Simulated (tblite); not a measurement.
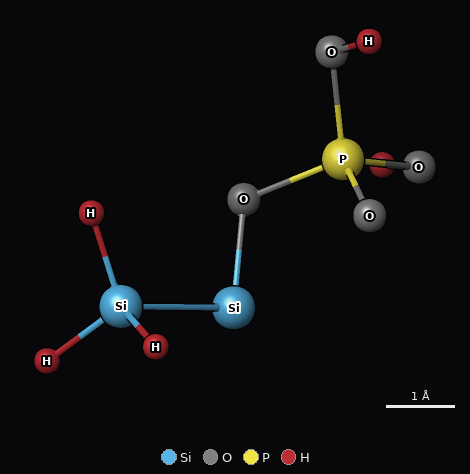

The input geometry (ball-and-stick view, seen at a tilt). Bond lengths as drawn: H–O 0.99 to 1.00 Å, H–Si 1.47 to 1.48 Å, O–P 1.50 to 1.70 Å, O–Si 1.72 Å and Si–Si 2.23 Å.

## Geometry relaxation of Si₂PH₅O₄ (part 1 of 2)

- system: Si₂PH₅O₄, multiplicity 3, SMILES O=P(O)(O)O[Si][SiH3]
- method: GFN2-xTB geometry optimisation, gas phase (tblite 0.8.0)

The input
```
{"job": {"kind": "relax", "xc": "GFN2-xTB", "basis": "xTB"}, "charge": 0, "multiplicity": 3}
Si     0.910767     1.218520     0.235891
Si     2.662684    -0.090214    -0.223228
O     -0.354750     0.762507    -0.832308
P     -1.541390     0.038627     0.118670
O     -0.900232    -0.386538     1.404083
O     -2.144502    -1.342323    -0.627695
O     -2.765748     1.198701     0.358671
H      3.108258    -0.708083     1.051215
H      2.294959    -1.192503    -1.139621
H      3.700096     0.785357    -0.799056
H     -2.329779    -2.045865     0.046425
H     -2.703028     1.810167    -0.424780
```

The first line tells a small driver script what to run in tblite; the rest is the geometry in Å.

Command:
```bash
OMP_NUM_THREADS=1 python <driver script> task.json out
```

Output
```
step      E/eV     max force
  0    -676.46698    3.097
  1    -676.81518    2.312
  2    -677.11892    1.331
  3    -677.18737    1.106
  4    -677.26165    0.928
  5    -677.31339    0.663
  6    -677.34160    0.460
  7    -677.36707    0.449
  8    -677.39299    0.587
  9    -677.41424    0.426
 10    -677.42675    0.312
 11    -677.43918    0.335
 12    -677.45631    0.589
 13    -677.47242    0.617
 14    -677.48543    0.393
 15    -677.49378    0.278
 16    -677.50004    0.257
 17    -677.50581    0.247
 18    -677.51029    0.177
 19    -677.51370    0.193
 20    -677.51756    0.233
 21    -677.52131    0.179
 22    -677.52401    0.160
 23    -677.52612    0.120
 24    -677.52840    0.154
 25    -677.53108    0.164
 26    -677.53421    0.167
 27    -677.53801    0.155
 28    -677.54197    0.128
 29    -677.54621    0.140
 30    -677.54894    0.139
 31    -677.55029    0.146
 32    -677.55154    0.100
 33    -677.55271    0.079
 34    -677.55465    0.080
 35    -677.55572    0.100
 36    -677.55713    0.095
 37    -677.55897    0.126
 38    -677.56274    0.246
 39    -677.56873    0.344
 40    -677.57553    0.305
 41    -677.57879    0.305
 42    -677.57853    0.317
 43    -677.58220    0.117
 44    -677.58345    0.128
 45    -677.58772    0.276
 46    -677.59157    0.282
 47    -677.59597    0.178
 48    -677.59761    0.087
 49    -677.59861    0.091
 50    -677.60012    0.105
 51    -677.60185    0.108
 52    -677.60400    0.136
 53    -677.60537    0.145
 54    -677.60686    0.098
 55    -677.60794    0.118
 56    -677.60907    0.118
 57    -677.61067    0.126
 58    -677.61325    0.184
 59    -677.61667    0.180
 60    -677.62008    0.164
 61    -677.62245    0.232
 62    -677.62461    0.145
 63    -677.62660    0.085
 64    -677.62961    0.115
 65    -677.63191    0.138
 66    -677.63357    0.113
 67    -677.63501    0.079
 68    -677.63610    0.075
 69    -677.63704    0.092
 70    -677.63810    0.173
 71    -677.63911    0.085
 72    -677.63998    0.059
 73    -677.64041    0.067
 74    -677.64069    0.077
 75    -677.64120    0.078
 76    -677.64199    0.097
 77    -677.64305    0.098
 78    -677.64421    0.080
 79    -677.64532    0.083
 80    -677.64608    0.067
 81    -677.64649    0.062
 82    -677.64681    0.066
 83    -677.64721    0.066
 84    -677.64780    0.065
 85    -677.64870    0.104
 86    -677.64996    0.123
 87    -677.65160    0.166
 88    -677.65325    0.110
 89    -677.65462    0.185
 90    -677.65642    0.129
 91    -677.65971    0.239
 92    -677.66346    0.236
 93    -677.66638    0.284
 94    -677.67343    0.208
 95    -677.67981    0.227
 96    -677.68350    0.219
 97    -677.68590    0.118
 98    -677.68811    0.124
 99    -677.68692    0.273
100    -677.69060    0.232
101    -677.69210    0.088
102    -677.69340    0.062
103    -677.69502    0.079
104    -677.69589    0.081
105    -677.69708    0.085
106    -677.69885    0.142
107    -677.70170    0.195
108    -677.70534    0.216
109    -677.70854    0.146
110    -677.70906    0.272
111    -677.71178    0.144
112    -677.71277    0.093
113    -677.71468    0.079
114    -677.71671    0.108
115    -677.71874    0.141
116    -677.72187    0.136
117    -677.72653    0.172
118    -677.72986    0.148
119    -677.73064    0.343
120    -677.73254    0.110
121    -677.73304    0.206
122    -677.73391    0.094
123    -677.73442    0.047
124    -677.73475    0.043
125    -677.73500    0.043
126    -677.73520    0.030
127    -677.73534    0.028
128    -677.73550    0.037
129    -677.73570    0.046
130    -677.73590    0.043
131    -677.73607    0.041
132    -677.73625    0.044
133    -677.73649    0.052
134    -677.73680    0.062
135    -677.73721    0.065
136    -677.73768    0.057
137    -677.73818    0.055
138    -677.73875    0.048
139    -677.73907    0.166
140    -677.74003    0.087
141    -677.74074    0.109
142    -677.74114    0.354
143    -677.74256    0.119
144    -677.74333    0.041
145    -677.74388    0.093
146    -677.74424    0.125
147    -677.74463    0.071
148    -677.74491    0.036
149    -677.74523    0.037
150    -677.74544    0.030
151    -677.74558    0.033
152    -677.74572    0.027
153    -677.74584    0.034
154    -677.74597    0.022
155    -677.74607    0.038
156    -677.74617    0.028
157    -677.74626    0.032
158    -677.74639    0.037
159    -677.74654    0.045
160    -677.74677    0.039
161    -677.74702    0.037
162    -677.74726    0.037
163    -677.74748    0.037
164    -677.74759    0.080
165    -677.74781    0.054
166    -677.74793    0.064
167    -677.74808    0.059
168    -677.74815    0.068
169    -677.74833    0.080
170    -677.74855    0.084
171    -677.74886    0.086
172    -677.74923    0.078
173    -677.74972    0.065
174    -677.75034    0.065
175    -677.75109    0.085
176    -677.75175    0.077
177    -677.75217    0.102
178    -677.75244    0.044
179    -677.75259    0.018
180    -677.75267    0.014
181    -677.75274    0.018
182    -677.75278    0.019
183    -677.75281    0.017
184    -677.75284    0.012
185    -677.75285    0.009
186    -677.75286    0.006
```

Trajectory as extended XYZ (Å, eV, eV/Å), 28 frames, from step=0 to step=186
```
12
Properties=species:S:1:pos:R:3:forces:R:3 step=0 energy=-676.46698
Si    0.9108    1.2185    0.2359   -0.7140   0.8350  -0.2020
Si    2.6627   -0.0902   -0.2232    0.2900  -0.7460  -0.0240
O    -0.3547    0.7625   -0.8323   -2.2580  -1.0050   1.4050
P    -1.5414    0.0386    0.1187    1.2650  -0.3070   1.2670
O    -0.9002   -0.3865    1.4041   -1.2280   0.6330  -1.6080
O    -2.1445   -1.3423   -0.6277    0.0690   1.1790   1.0100
O    -2.7657    1.1987    0.3587    2.0090  -0.9480  -2.1580
H     3.1083   -0.7081    1.0512    0.1700   0.0760  -0.2980
H     2.2950   -1.1925   -1.1396    0.2690   0.1520   0.0750
H     3.7001    0.7854   -0.7991   -0.0060  -0.2170   0.1080
H    -2.3298   -2.0459    0.0464    0.4140   1.2040  -0.7630
H    -2.7030    1.8102   -0.4248   -0.2800  -0.8560   1.1870
12
Properties=species:S:1:pos:R:3:forces:R:3 step=7 energy=-677.36707
Si    0.8454    1.3143    0.1341    0.2260   0.2800  -0.2470
Si    2.6152   -0.1004   -0.2127    0.0470  -0.0850  -0.0060
O    -0.4591    0.6704   -0.7663    0.0970  -0.1460   0.1970
P    -1.4888    0.0075    0.2031   -0.4280   0.1080  -0.0800
O    -0.9604   -0.4069    1.5025   -0.2170  -0.0340  -0.2190
O    -2.1471   -1.1856   -0.6398    0.2980   0.1360   0.0770
O    -2.6779    1.0753    0.2702    0.0180   0.0310   0.4310
H     3.1498   -0.7130    1.0207   -0.0510   0.0010  -0.0940
H     2.3407   -1.2010   -1.1514    0.0530   0.0410   0.0620
H     3.6913    0.7353   -0.7709   -0.0670  -0.0370   0.0630
H    -2.2679   -1.8947   -0.0150   -0.0520  -0.1800  -0.0290
H    -2.7039    1.7471   -0.4063    0.0760  -0.1150  -0.1540
12
Properties=species:S:1:pos:R:3:forces:R:3 step=14 energy=-677.48543
Si    0.9163    1.4517   -0.0634   -0.0860  -0.2180  -0.1510
Si    2.6077   -0.1036   -0.2149   -0.0130  -0.0080  -0.0180
O    -0.4555    0.6618   -0.6696    0.1420   0.0170   0.1100
P    -1.5245    0.0059    0.2682    0.3180   0.1990   0.1160
O    -1.0669   -0.4580    1.5726   -0.0230  -0.0960  -0.0920
O    -2.1118   -1.1536   -0.6671   -0.0770   0.0790   0.1990
O    -2.6430    1.1343    0.3633   -0.1440   0.0520  -0.1820
H     3.1321   -0.7411    1.0085   -0.1210   0.0010  -0.0050
H     2.3675   -1.2179   -1.1475   -0.0100   0.0430   0.0460
H     3.6854    0.7315   -0.7421    0.1020   0.0610  -0.0050
H    -2.2637   -1.9002   -0.0879   -0.0040   0.0130  -0.1310
H    -2.7063    1.6374   -0.4519   -0.0850  -0.1420   0.1130
12
Properties=species:S:1:pos:R:3:forces:R:3 step=21 energy=-677.52131
Si    0.9754    1.4671   -0.2033   -0.1330   0.0600  -0.0060
Si    2.6354   -0.0957   -0.2318    0.0000  -0.0810  -0.0040
O    -0.4323    0.6575   -0.6029   -0.0360   0.0090   0.0340
P    -1.5213    0.0234    0.3271    0.1440   0.0260  -0.0250
O    -1.0848   -0.4953    1.6168   -0.0160   0.0920  -0.0280
O    -2.1320   -1.0868   -0.6445   -0.1110  -0.0830  -0.1140
O    -2.6424    1.1517    0.3886   -0.0030   0.0530   0.0350
H     3.0604   -0.7534    1.0138   -0.0120   0.0080   0.0600
H     2.3739   -1.2188   -1.1419    0.0480  -0.0130  -0.0650
H     3.7261    0.7453   -0.7207    0.1260  -0.0220   0.0130
H    -2.2569   -1.8990   -0.1593    0.0440   0.0240   0.0250
H    -2.7643    1.5523   -0.4735   -0.0510  -0.0740   0.0750
12
Properties=species:S:1:pos:R:3:forces:R:3 step=28 energy=-677.54197
Si    0.9924    1.4815   -0.2862    0.0460  -0.0260   0.0040
Si    2.6566   -0.0939   -0.2485    0.0060  -0.0660   0.0230
O    -0.4261    0.6586   -0.5990   -0.1210   0.0080  -0.0290
P    -1.5219    0.0422    0.3356    0.0620  -0.0110   0.0480
O    -1.0807   -0.4801    1.6197    0.1030  -0.0580   0.0390
O    -2.1868   -1.0418   -0.6366   -0.0210  -0.0620  -0.0610
O    -2.6326    1.1713    0.4363    0.0160   0.0850  -0.0390
H     2.9823   -0.7434    1.0407   -0.0390   0.0370  -0.1000
H     2.4242   -1.2174   -1.1811    0.0780   0.0810   0.0610
H     3.8172    0.7015   -0.6746   -0.0790  -0.0640   0.0470
H    -2.2200   -1.8855   -0.1926    0.0420   0.0130   0.0220
H    -2.8672    1.4554   -0.4455   -0.0940   0.0620  -0.0150
12
Properties=species:S:1:pos:R:3:forces:R:3 step=35 energy=-677.55572
Si    0.9808    1.4664   -0.2987    0.0950  -0.0160  -0.0250
Si    2.6557   -0.1012   -0.2489   -0.0200   0.0270   0.0260
O    -0.4490    0.6705   -0.6372   -0.0110   0.0230  -0.0710
P    -1.5185    0.0567    0.3261   -0.0050  -0.0150  -0.0400
O    -1.0259   -0.4742    1.5895   -0.0030   0.0490   0.0000
O    -2.2121   -1.0344   -0.6227   -0.0270   0.0200   0.0220
O    -2.6207    1.1987    0.4481    0.0040  -0.0640   0.0040
H     2.9341   -0.7408    1.0485   -0.0310  -0.0370  -0.0170
H     2.4842   -1.2101   -1.2010    0.0130  -0.0330   0.0100
H     3.8481    0.6607   -0.6341   -0.0720   0.0420   0.0280
H    -2.1815   -1.8821   -0.1857    0.0290   0.0130   0.0030
H    -2.9579    1.4383   -0.4158    0.0280  -0.0100   0.0600
12
Properties=species:S:1:pos:R:3:forces:R:3 step=42 energy=-677.57853
Si    0.9912    1.4529   -0.4371   -0.0470  -0.1370  -0.0300
Si    2.6197   -0.1525   -0.2235   -0.0520   0.1870   0.0020
O    -0.4911    0.7275   -0.7502   -0.0700   0.0060  -0.0280
P    -1.4883    0.0978    0.2824   -0.1030  -0.0060  -0.0010
O    -0.8866   -0.4128    1.5045    0.1270  -0.0250   0.1100
O    -2.2575   -1.0192   -0.5751    0.0490   0.2800  -0.1390
O    -2.6072    1.2029    0.5026    0.1190   0.0020   0.1480
H     2.8018   -0.8521    1.0566   -0.0120   0.0390   0.0620
H     2.6200   -1.2603   -1.1884   -0.0350  -0.0740  -0.1200
H     3.7666    0.7163   -0.5141    0.0210  -0.0610   0.0780
H    -2.0587   -1.8619   -0.1869    0.0470  -0.2390   0.0720
H    -3.0725    1.4097   -0.3027   -0.0430   0.0280  -0.1540
12
Properties=species:S:1:pos:R:3:forces:R:3 step=49 energy=-677.59861
Si    0.9742    1.3908   -0.5998   -0.0090   0.0740  -0.0510
Si    2.5896   -0.1818   -0.2215   -0.0050   0.0310   0.0180
O    -0.5663    0.7745   -0.8372    0.0320   0.0040   0.0320
P    -1.4650    0.1371    0.2786    0.0000  -0.0310   0.0060
O    -0.7567   -0.3492    1.4555    0.0390  -0.0050  -0.0580
O    -2.2578   -0.9905   -0.5409   -0.0020  -0.0300   0.0680
O    -2.5850    1.2219    0.5667   -0.0020  -0.0590  -0.0140
H     2.6599   -0.8903    1.0665   -0.0220   0.0200   0.0040
H     2.7099   -1.2825   -1.2055   -0.0200   0.0400   0.0080
H     3.7422    0.7186   -0.3590   -0.0020  -0.0900   0.0140
H    -1.9680   -1.8459   -0.2326   -0.0200  -0.0080  -0.0190
H    -3.1396    1.3458   -0.2027    0.0110   0.0530  -0.0080
12
Properties=species:S:1:pos:R:3:forces:R:3 step=56 energy=-677.60907
Si    0.9732    1.3941   -0.7350    0.0080   0.0130   0.0150
Si    2.5539   -0.1766   -0.2123    0.0070  -0.0100   0.0370
O    -0.5904    0.8032   -0.8620   -0.0110  -0.0640  -0.0410
P    -1.4415    0.1444    0.2794    0.0160  -0.0120   0.0410
O    -0.6711   -0.3259    1.4249   -0.0410  -0.0050  -0.0970
O    -2.2682   -0.9914   -0.4977    0.0650   0.0150   0.0040
O    -2.5714    1.2083    0.5999    0.0610  -0.0360   0.0950
H     2.5568   -0.8932    1.0715   -0.0630   0.0160  -0.0010
H     2.7286   -1.2633   -1.2039   -0.0550   0.0030   0.0060
H     3.7446    0.6757   -0.2676    0.0040   0.0250  -0.0240
H    -1.9273   -1.8549   -0.2782    0.0220   0.0220   0.0180
H    -3.1499    1.3280   -0.1508   -0.0120   0.0340  -0.0530
12
Properties=species:S:1:pos:R:3:forces:R:3 step=63 energy=-677.62660
Si    0.9305    1.3989   -0.8469    0.0360   0.0280   0.0140
Si    2.4671   -0.1612   -0.1683   -0.0610  -0.0570   0.0160
O    -0.6412    0.8030   -0.9619    0.0270   0.0200   0.0050
P    -1.3853    0.1322    0.2434    0.0040  -0.0020  -0.0250
O    -0.5197   -0.3083    1.3290    0.0310  -0.0720   0.0320
O    -2.2227   -1.0312   -0.4680   -0.0690   0.0040  -0.0460
O    -2.5120    1.1635    0.6611    0.0220   0.0390  -0.0360
H     2.3982   -0.9058    1.0962   -0.0240   0.0760   0.0120
H     2.6519   -1.2371   -1.1667   -0.0400  -0.0410  -0.0430
H     3.6736    0.6681   -0.1852    0.0110   0.0510   0.0060
H    -1.8441   -1.8851   -0.2800    0.0440  -0.0180   0.0390
H    -3.0589    1.4112   -0.0845    0.0170  -0.0290   0.0260
12
Properties=species:S:1:pos:R:3:forces:R:3 step=70 energy=-677.63810
Si    0.9250    1.4574   -0.8380   -0.0060   0.0180   0.0090
Si    2.4200   -0.1392   -0.1531   -0.0300   0.0070  -0.0760
O    -0.6150    0.7811   -0.9715    0.0060   0.0010  -0.0050
P    -1.3517    0.0917    0.2264   -0.0280  -0.0040  -0.0360
O    -0.4901   -0.3829    1.3021    0.0300  -0.0140   0.0170
O    -2.1986   -1.0649   -0.4872    0.0120   0.0420  -0.0310
O    -2.4606    1.1378    0.6621    0.1130  -0.0420   0.1240
H     2.3379   -0.8293    1.1353    0.0130   0.0030   0.0320
H     2.4953   -1.2266   -1.1584    0.0110   0.0020   0.0620
H     3.6476    0.6640   -0.2080   -0.0170  -0.0250  -0.0050
H    -1.8333   -1.9136   -0.2499   -0.0060  -0.0010   0.0060
H    -2.9392    1.4730   -0.0916   -0.0960   0.0140  -0.0990
12
Properties=species:S:1:pos:R:3:forces:R:3 step=77 energy=-677.64305
Si    0.9308    1.4816   -0.8467   -0.0160  -0.0060   0.0000
Si    2.4020   -0.1334   -0.1580    0.0130   0.0220   0.0040
O    -0.5962    0.7771   -0.9808   -0.0580   0.0480   0.0230
P    -1.3361    0.0905    0.2173    0.0950   0.0020  -0.0210
O    -0.4703   -0.4056    1.2811   -0.0230   0.0020  -0.0120
O    -2.1939   -1.0493   -0.5088    0.0080   0.0140   0.0290
O    -2.4291    1.1433    0.6786    0.0270  -0.0230  -0.0630
H     2.3047   -0.7935    1.1434    0.0050  -0.0100   0.0550
H     2.4775   -1.2435   -1.1315   -0.0040  -0.0280  -0.0030
H     3.6423    0.6475   -0.2102    0.0110   0.0060  -0.0240
H    -1.8361   -1.8952   -0.2500   -0.0380  -0.0260  -0.0240
H    -2.9583    1.4288   -0.0662   -0.0210  -0.0010   0.0370
```

The GFN2-xTB geometry optimisation behind this (12 atoms in its input) took 15 s of wall time on one thread of Intel Xeon Platinum 8259CL. The host was shared with other jobs, which can slow a run.
